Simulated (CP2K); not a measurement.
# GFN2-xTB run of CH5BSe (SMILES CB[SeH])

What is the vertical ionisation energy of CH5BSe at GFN2-xTB? 

The calculation is run with CP2K 2026.2.

6 further runs of the same task are left out: 1 that didn't finish, 5 set aside as unsound or not needed.

**1. The structure to begin with**

CH5BSe: 8 atoms, total charge 0, spin state singlet. As SMILES, `CB[SeH]`. The shape comes from GFN2-xTB, which is rough for such elements, and wasn't checked as a minimum. This is one conformer, not always the lowest.

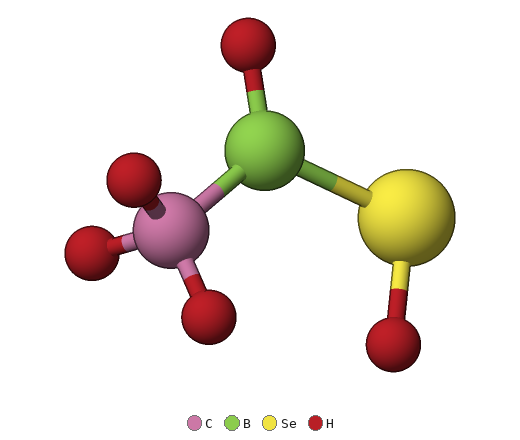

Viewed from a chosen angle; carbon pink, boron green, selenium yellow, hydrogen red.

**2. Energy and gradient at GFN2-xTB**

Input file job.inp:

```
&GLOBAL
   PROJECT job
   RUN_TYPE ENERGY_FORCE
   PRINT_LEVEL MEDIUM
&END GLOBAL

&FORCE_EVAL
   METHOD QS
   &DFT
      CHARGE 0
      MULTIPLICITY 1
      &QS
         METHOD XTB
         EPS_DEFAULT 1.0E-10
         &XTB
            GFN_TYPE TBLITE
            &TBLITE
               METHOD GFN2
            &END TBLITE
            CHECK_ATOMIC_CHARGES F
         &END XTB
      &END QS
      &POISSON
         PERIODIC NONE
         POISSON_SOLVER ANALYTIC
      &END POISSON
      &SCF
         SCF_GUESS ATOMIC
         EPS_SCF 1.0E-06
         MAX_SCF 150
         ADDED_MOS 2
         &DIAGONALIZATION
            ALGORITHM STANDARD
         &END DIAGONALIZATION
         &MIXING
            METHOD DIRECT_P_MIXING
            ALPHA 0.4
         &END MIXING
      &END SCF
      &PRINT
         &MOMENTS
            PERIODIC F
            REFERENCE COM
            MAX_MOMENT 1
         &END MOMENTS
         &MO ON
            ENERGIES T
            OCCUPATION_NUMBERS T
            NDIGITS 6
            &EACH
               QS_SCF 0
            &END EACH
            ADD_LAST NUMERIC
         &END MO
         &HIRSHFELD OFF
         &END HIRSHFELD
      &END PRINT
   &END DFT
   &SUBSYS
      &CELL
         ABC [angstrom] 12.8 13.1 13.1
         PERIODIC NONE
      &END CELL
      &COORD
         C      5.733770     7.044970     6.065925
         B      7.109690     6.299270     5.919295
         Se     7.719980     5.022990     7.168715
         H      4.993190     6.558040     5.429305
         H      5.788250     8.077010     5.725505
         H      5.331150     7.043910     7.078505
         H      7.806810     6.479350     4.996625
         H      6.618280     5.067650     8.103375
      &END COORD
   &END SUBSYS
   &PRINT
      &FORCES ON
      &END FORCES
   &END PRINT
&END FORCE_EVAL
```

Run with:

```console
$ OMP_NUM_THREADS=1 cp2k.psmp job.inp > job.out
```

What it wrote:

```text
CP2K| version string:                                       CP2K version 2026.2
[...]
 GLOBAL| Method name                                                        CP2K
[...]
 GLOBAL| Run type                                                   ENERGY_FORCE
[...]
                             - Atoms:                                          8
[...]
                             - Spherical basis functions:                     22
[...]
 Number of electrons:                                                         18
[...]
  *** SCF run converged in    14 steps ***
[...]
  Fermi energy:                                                -0.28119664837967
[...]
 TB_DIPOLE| Moment [Debye]         -1.27927423       0.54951383       0.25220488
 TB_DIPOLE| Derivative [a.u.]       0.00000000       0.00000000       0.00000000
[...]
 ENERGY| Total FORCE_EVAL ( QS ) energy [hartree]             -9.103101967626190
 FORCES| Atomic forces [hartree/bohr]
 FORCES|   Atom     x               y               z               |f|
 FORCES|      1  2.20615678E-04  4.19282799E-06  3.43816684E-04   4.08532458E-04
 FORCES|      2 -4.02233732E-04 -6.55876190E-05 -4.69962764E-05   4.10246707E-04
 FORCES|      3  1.03754341E-04 -2.56912655E-04  1.99621059E-04   3.41493254E-04
 FORCES|      4 -1.03510502E-04  3.37626976E-05 -8.90199570E-05   1.40637465E-04
 FORCES|      5  1.58482866E-06  5.83242521E-05  1.67240731E-05   6.06953432E-05
 FORCES|      6 -6.59412353E-05 -1.57540667E-04 -1.91129639E-04   2.56315913E-04
 FORCES|      7  2.93609631E-04  2.44297839E-04 -4.28292530E-04   5.73866309E-04
 FORCES|      8 -4.78790101E-05  1.39463324E-04  1.95276587E-04   2.44694429E-04
 FORCES| Sum    -1.59248970E-16  1.90548532E-17 -2.23616698E-17
 FORCES| Total atomic force                                       1.61936303E-16
[...]
```

Run time: 1.4 s. Hardware: 1 thread of Intel Xeon Platinum 8259CL at 2.50GHz (Skylake/Cascade Lake), shared host; peak memory 0.19 GiB.

**3. The doublet cation**

Input file gas.inp:

```
&GLOBAL
    PROJECT_NAME gas
    RUN_TYPE ENERGY_FORCE
    PRINT_LEVEL MEDIUM
&END

&FORCE_EVAL
    METHOD QUICKSTEP
    &DFT
        CHARGE 1
        MULTIPLICITY 2
        UKS T
        # Quickstep
        &QS
            METHOD XTB
            EPS_DEFAULT 1.0E-10
            &XTB
                GFN_TYPE TBLITE
                &TBLITE
                    METHOD GFN2
                &END
                CHECK_ATOMIC_CHARGES F
            &END
        &END
        # no periodic images
        &POISSON
            PERIODIC NONE
            POISSON_SOLVER ANALYTIC
        &END
        # self-consistent field
        &SCF
            SCF_GUESS ATOMIC
            EPS_SCF 1.0E-06
            MAX_SCF 150
            ADDED_MOS 8
            &DIAGONALIZATION
                ALGORITHM STANDARD
            &END
            &MIXING
                METHOD DIRECT_P_MIXING
                ALPHA 0.4
            &END
        &END
        # extra output
        &PRINT
            &MOMENTS
                PERIODIC F
                REFERENCE COM
                MAX_MOMENT 1
            &END
            &MO ON
                ENERGIES T
                OCCUPATION_NUMBERS T
                NDIGITS 6
                &EACH
                    QS_SCF 0
                &END
                ADD_LAST NUMERIC
            &END
            &HIRSHFELD OFF
            &END
        &END
    &END
    # atoms, cell and kinds
    &SUBSYS
        &CELL
            ABC 12.8 13.1 13.1
            PERIODIC NONE
        &END
        &COORD
            C      5.733770     7.044970     6.065925
            B      7.109690     6.299270     5.919295
            Se     7.719980     5.022990     7.168715
            H      4.993190     6.558040     5.429305
            H      5.788250     8.077010     5.725505
            H      5.331150     7.043910     7.078505
            H      7.806810     6.479350     4.996625
            H      6.618280     5.067650     8.103375
        &END
    &END
    &PRINT
        &FORCES ON
        &END
    &END
&END
```

Run with:

```console
$ OMP_NUM_THREADS=1 cp2k.psmp -i gas.inp > gas.out 2>&1
```

What it wrote:

```text
CP2K| version string:                                       CP2K version 2026.2
[...]
 GLOBAL| Method name                                                        CP2K
[...]
 GLOBAL| Run type                                                   ENERGY_FORCE
[...]
                             - Atoms:                                          8
[...]
                             - Spherical basis functions:                     22
[...]
 Number of electrons:                                                          9
[...]
  *** SCF run converged in    21 steps ***
[...]
  Fermi energy:                                                -0.61650510261109
[...]
 TB_DIPOLE| Moment [Debye]         -1.97428730       1.13760570      -0.26134453
 TB_DIPOLE| Derivative [a.u.]       0.00000000       0.00000000       0.00000000
[...]
 ENERGY| Total FORCE_EVAL ( QS ) energy [hartree]             -8.601514436837336
 FORCES| Atomic forces [hartree/bohr]
 FORCES|   Atom     x               y               z               |f|
 FORCES|      1  1.80977437E-02 -7.51540516E-03  8.15002313E-03   2.12233956E-02
 FORCES|      2 -1.73497407E-02  2.22638893E-02 -1.93082558E-02   3.41979971E-02
 FORCES|      3  1.08471352E-02 -1.54740079E-02  1.37672392E-02   2.33803794E-02
 FORCES|      4 -1.97923852E-03  1.55154766E-03 -2.77344704E-03   3.74388752E-03
 FORCES|      5 -2.01316030E-03  2.72410854E-04 -3.61938959E-03   4.15054250E-03
 FORCES|      6 -2.47351184E-03 -5.57015709E-04 -2.30497271E-04   2.54590972E-03
 FORCES|      7 -9.68537688E-04  1.33514813E-04  1.90979221E-04   9.96174945E-04
 FORCES|      8 -4.16068989E-03 -6.74933848E-04  3.82334806E-03   5.69077029E-03
 FORCES| Sum     1.03216047E-16  1.98408998E-17 -1.48318857E-16
 FORCES| Total atomic force                                       1.81784755E-16
[...]
```

It took 1.4 s on 1 thread of Intel Xeon Platinum 8259CL at 2.50GHz (Skylake/Cascade Lake), shared host; peak memory 0.19 GiB.

**4. Outcome**

Level: GFN2-xTB.

```
                                                 quantity        value
                             singlet CH5BSe: total energy  -9.10310 Eh
singlet CH5BSe: dipole moment (from atomic charges alone)       1.41 D
                              singlet CH5BSe: HOMO energy    -10.68 eV
                              singlet CH5BSe: LUMO energy     -6.76 eV
                            singlet CH5BSe: HOMO–LUMO gap      3.93 eV
                 singlet CH5BSe: largest force on an atom   0.030 eV/Å
                             doublet cation: total energy  -8.60151 Eh
       doublet cation: HOMO energy (highest over α and β)    -16.87 eV
        doublet cation: LUMO energy (lowest over α and β)    -16.69 eV
                 doublet cation: largest force on an atom   1.759 eV/Å
       vertical ionisation energy (to the doublet cation)    13.649 eV
```

What this shows: Removing an electron at fixed nuclei costs 13.65 eV (315 kcal/mol). xTB total energies overstate such differences by several eV unless an empirical shift is taken off; none is applied here. The dipole (singlet CH5BSe) comes from point charges on the atoms alone, without atomic dipoles, so it is partial.
